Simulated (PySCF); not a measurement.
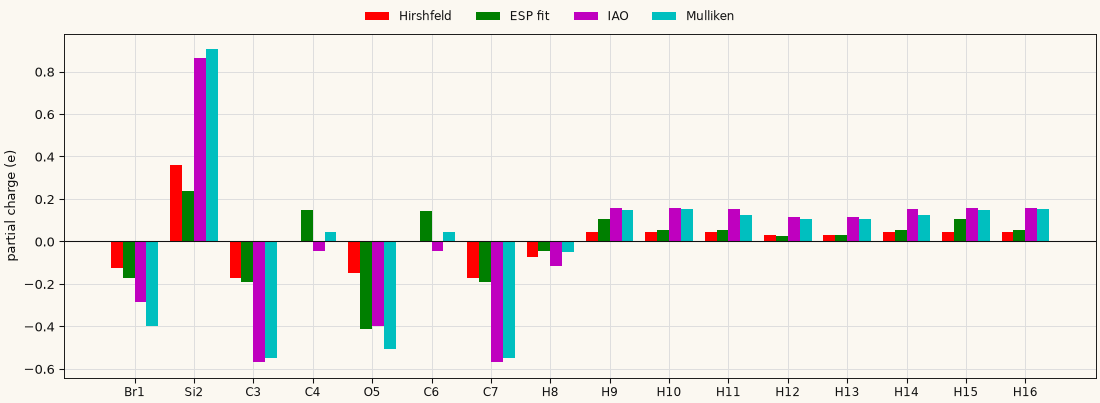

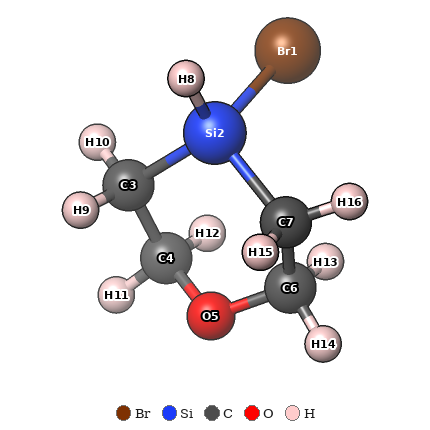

Atomic charges of C₄H₉BrOSi, SMILES Br[SiH]1CCOCC1 by 4 schemes, PBE0/pcSseg-1, PySCF 2.14.0, at a GFN2-xTB geometry (no frequency check).

On which atom do the schemes disagree most?

On Si2: Hirshfeld 0.36, ESP fit 0.24, IAO 0.86, Mulliken 0.90 e.

Which scheme gives the smallest charges overall?

Hirshfeld: mean absolute charge Hirshfeld 0.09, ESP fit 0.13, IAO 0.25, Mulliken 0.26 e.

Known limits of this run: the tight-binding geometry is rougher than a DFT one and adds to the error; one conformer of a flexible molecule.

Run time: the PBE0/pcSseg-1 NMR shielding run behind this (16 atoms in its input) took 2 min (wall time) on one thread (processor not recorded).
